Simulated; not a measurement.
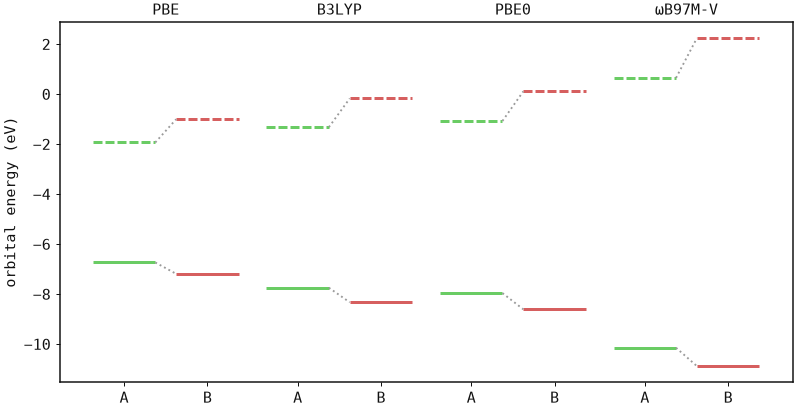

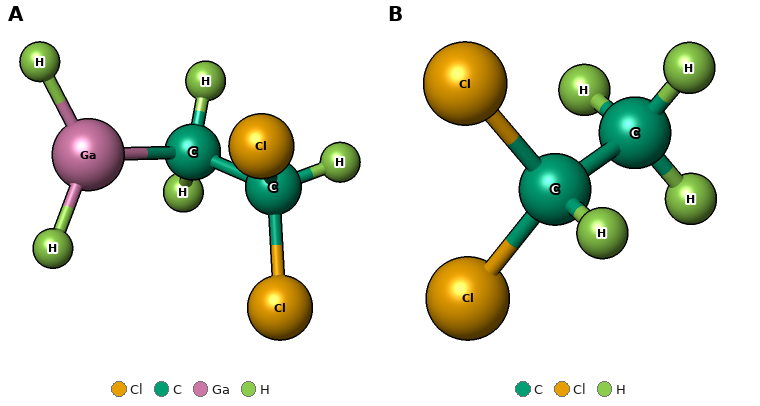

One change: A, C₂H₅Cl₂Ga (SMILES ClC(Cl)[CH2][GaH2]), becomes B, C₂H₄Cl₂ (SMILES CC(Cl)Cl). GaH₂ on C is replaced by H. HOMO (solid) and LUMO (dashed) computed in def2-TZVPP at PBE0-D4/def2-TZVP geometries, both minima by their frequencies, gas phase. Empty levels above zero depend strongly on the basis.

**What does the change do to HOMO and LUMO?**

PBE: the HOMO falls by 0.45 eV, the LUMO rises by 0.93 eV, and the separation goes from 4.80 to 6.18 eV. B3LYP: the HOMO falls by 0.58 eV, the LUMO rises by 1.15 eV, and the separation goes from 6.42 to 8.16 eV. PBE0: the HOMO falls by 0.65 eV, the LUMO rises by 1.18 eV, and the separation goes from 6.89 to 8.72 eV. ωB97M-V: the HOMO falls by 0.73 eV, the LUMO rises by 1.59 eV, and the separation goes from 10.80 to 13.12 eV.

**Do the functionals agree on the effect?**

They agree on the direction for both levels; the HOMO shift lies between −0.73 and −0.45 eV and the LUMO shift between 0.93 and 1.59 eV, while the separations themselves differ by up to 6.9 eV between functionals.

Caveats: one conformer of each flexible molecule.
